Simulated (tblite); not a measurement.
**Frequency calculation of C2H9BO2Si**

The run: frequency calculation of C2H9BO2Si, SMILES COBO[SiH2]C. Method and program: GFN2-xTB harmonic vibrations, gas phase (tblite 0.8.0).

It belongs to a series of runs on one base structure; here: Si replaced by C.

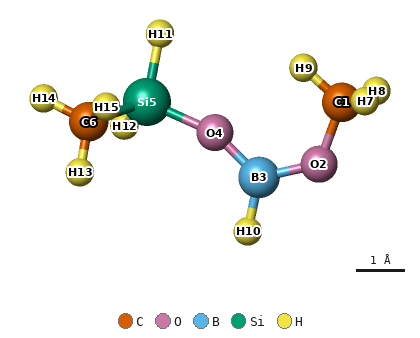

Figure 1. The structure (ball-and-stick view, seen at a tilt; atoms are numbered from 1 in the order of the input).

### Input
```
{"job": {"kind": "ir", "xc": "GFN2-xTB", "basis": "xTB"}, "charge": 0, "multiplicity": 1}
C     -2.763463    -0.165620     0.357649
O     -2.251447     0.695504    -0.636271
B     -0.966307     0.709619    -1.014170
O     -0.047538    -0.095082    -0.469852
Si     1.387867    -0.788062    -0.241125
C      2.578061     0.430373     0.596393
H     -3.285323     0.439942     1.101785
H     -3.473596    -0.853320    -0.107495
H     -1.966942    -0.736396     0.839026
H     -0.699049     1.480001    -1.862384
H      1.084384    -1.926281     0.635679
H      1.915858    -1.233927    -1.534853
H      2.784973     1.288033    -0.039637
H      3.527025    -0.046648     0.822525
H      2.171082     0.809853     1.530821
```

The first line tells a small driver script what to run in tblite; the rest is the geometry in Å.

Machine: 1 CPU thread, shared host.

Run as:
```bash
OMP_NUM_THREADS=1 python <driver script> task.json out
```

### The program's output
```
mode    cm-1     km/mol
  1     -21.5      1.34
  2      36.6      0.81
  3      57.5      0.06
  4      66.5      0.33
  5     122.1      0.22
  6     197.2      4.42
  7     239.3      7.50
  8     318.1     10.14
  9     474.5     57.34
 10     497.8     38.14
 11     624.7     31.30
 12     706.5     42.35
 13     754.1    149.49
 14     772.1    137.24
 15     773.6     39.31
 16     797.3    199.96
 17     821.7    102.71
 18     861.4    330.82
 19     935.8      9.64
 20    1093.1     22.61
 21    1133.6      2.60
 22    1139.4     24.84
 23    1236.7     93.69
 24    1313.3   1138.51
 25    1375.3     15.97
 26    1404.4    100.37
 27    1468.8      3.11
 28    1472.2      6.07
 29    1485.1      0.57
 30    1489.6      0.14
 31    2192.8    440.99
 32    2223.2    180.87
 33    2570.9    186.75
 34    2960.2     29.03
 35    2969.3     26.94
 36    2973.8     30.17
 37    3024.4     36.50
 38    3027.4     17.53
 39    3048.6     28.26
```

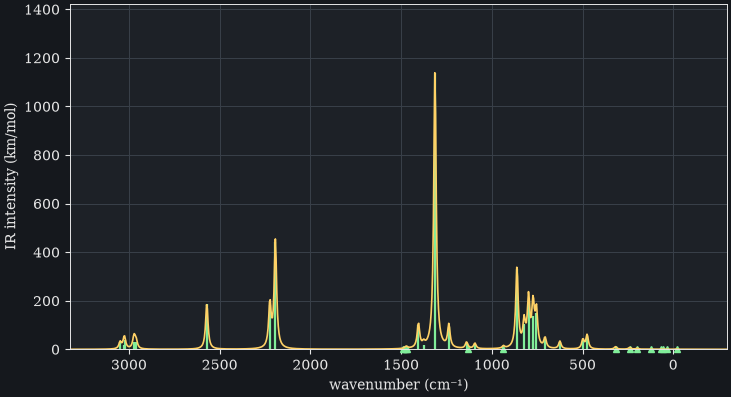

Figure 2. Harmonic infrared spectrum, unscaled: sticks (degenerate modes added up, dark ones marked on the axis) with a Lorentzian envelope of 16 cm⁻¹ full width, scaled to the tallest stick; imaginary modes are drawn at negative wavenumbers. 39 modes from 22i to 3049 cm⁻¹, 1 imaginary beyond 8i (22i cm⁻¹): not a clean minimum; so soft a mode can be a shallow saddle, an incomplete relaxation or noise of the force constants. The strongest line is at 1313 cm⁻¹ (1139 km/mol).

### Key numbers

| quantity | value |
| --- | --- |
| outcome | converged |
| total energy | −547.1156 eV |
| zero-point energy | 69.5620 kcal/mol |
| wall time | 0.65 s |
| peak memory | 0.18 GiB |

Hardware used: one thread of Arm Neoverse N1. The machine was shared with other jobs.
